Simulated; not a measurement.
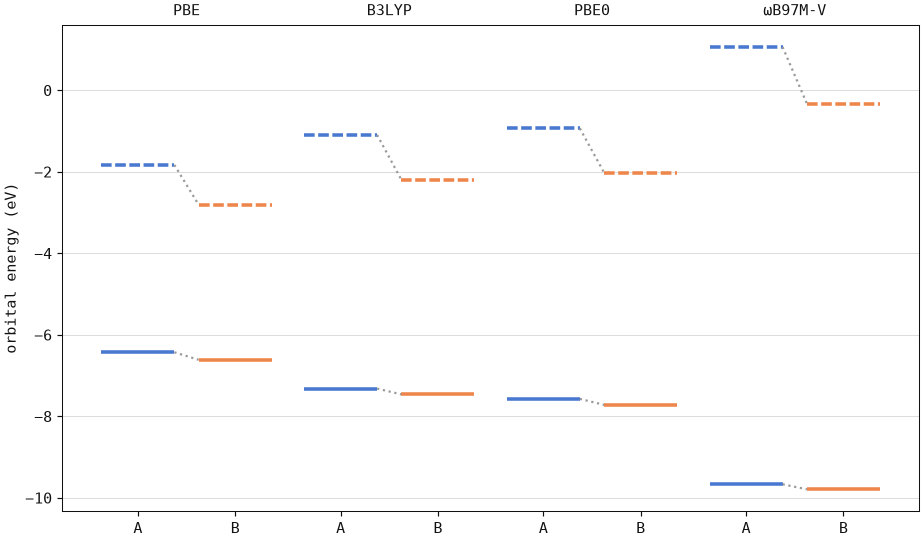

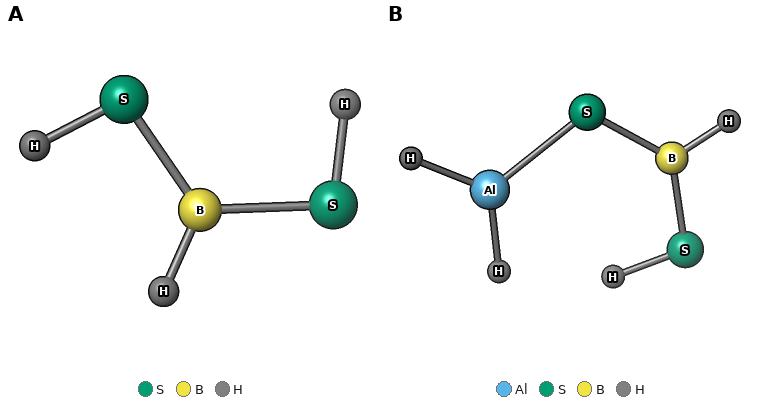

One change: A, BH₃S₂ (SMILES SBS), becomes B, AlBH₄S₂ (SMILES [AlH2][S]BS). H on S is replaced by AlH₂. HOMO (solid) and LUMO (dashed) computed in def2-TZVPP at PBE0-D4/def2-TZVP geometries, both minima by their frequencies, gas phase. Empty levels above zero depend strongly on the basis.

**What does the change do to HOMO and LUMO?**

PBE: the HOMO falls by 0.19 eV, the LUMO falls by 0.98 eV, and the separation goes from 4.60 to 3.80 eV. B3LYP: the HOMO falls by 0.14 eV, the LUMO falls by 1.10 eV, and the separation goes from 6.23 to 5.26 eV. PBE0: the HOMO falls by 0.15 eV, the LUMO falls by 1.09 eV, and the separation goes from 6.64 to 5.69 eV. ωB97M-V: the HOMO falls by 0.12 eV, the LUMO falls by 1.39 eV, and the separation goes from 10.73 to 9.46 eV.

**Do the functionals agree on the effect?**

They agree on the direction for both levels; the HOMO shift lies between −0.19 and −0.12 eV and the LUMO shift between −1.39 and −0.98 eV, while the separations themselves differ by up to 6.1 eV between functionals.

Caveats: one conformer of each flexible molecule.
